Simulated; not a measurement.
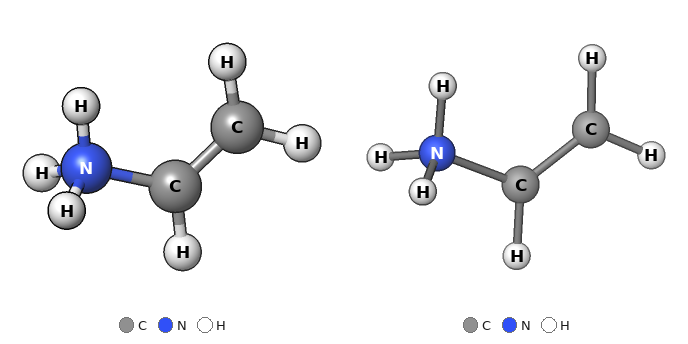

The same structure drawn twice, from different directions.

The species has charge +1 and is a spin singlet. The geometry was computed by an optimisation with PBE-D4/def2-SVP. No frequency run is at hand to confirm it as a minimum.

### Which formula does it have?

C₂H₆N⁺, 9 atoms: 2 carbon, 6 hydrogen and 1 nitrogen.

### Count the bonded pairs by element.

3 C–H, 3 N–H, 1 C–C, 1 C–N. Sticks follow a distance rule.

Timing: the run behind this (9 atoms in its input) took 14 s on 2 threads of Arm Neoverse V1. The host was shared, and the program was a development build.
